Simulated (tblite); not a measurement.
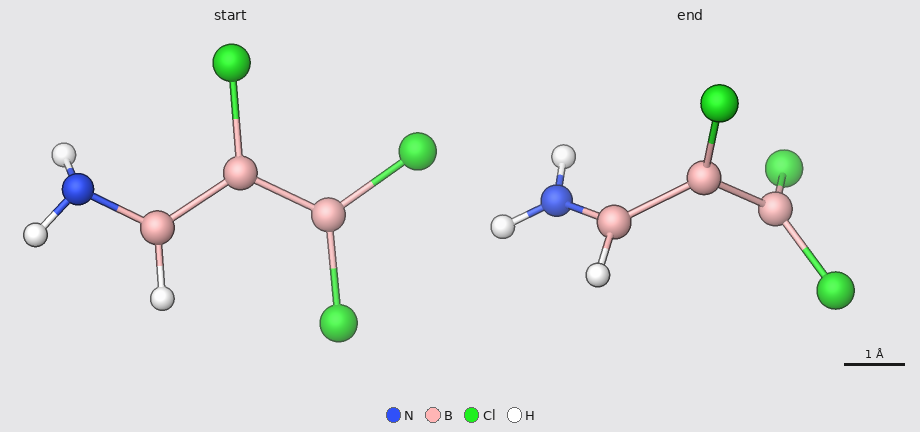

The structure of B3NH3Cl3 before (left) and after (right) a relaxation, at one scale.

Style: ball-and-stick. Shown face on.

The calculation used GFN2-xTB geometry optimisation, gas phase in tblite 0.8.0. 

**What changed between the two?**

The energy falls by 1.502 eV in 179 geometry steps. The atom that moves furthest after the best rigid fit is a Cl atom (2.27 Å). By element the largest moves are Cl 2.27 Å, H 1.32 Å, N 0.88 Å, B 0.62 Å. Among the contacts that change: B–Cl 1.860 → 1.717 Å, B–N 1.505 → 1.380 Å, B–Cl 1.843 → 1.738 Å, H–N 1.048 → 1.007 Å. Among the angles between lasting bonds that change: B–N–H 107.3° → 124.0°, H–N–H 106.9° → 112.1°, Cl–B–Cl 119.2° → 115.3°. Groups turn about B–B by about 95°, B–B by about 90°.

Run time: the GFN2-xTB geometry optimisation behind this (10 atoms in its input) took 2.2 s (wall time) on one thread of Arm Neoverse N1, with a peak memory of 0.18 GiB. The host was shared, so the time is rough.
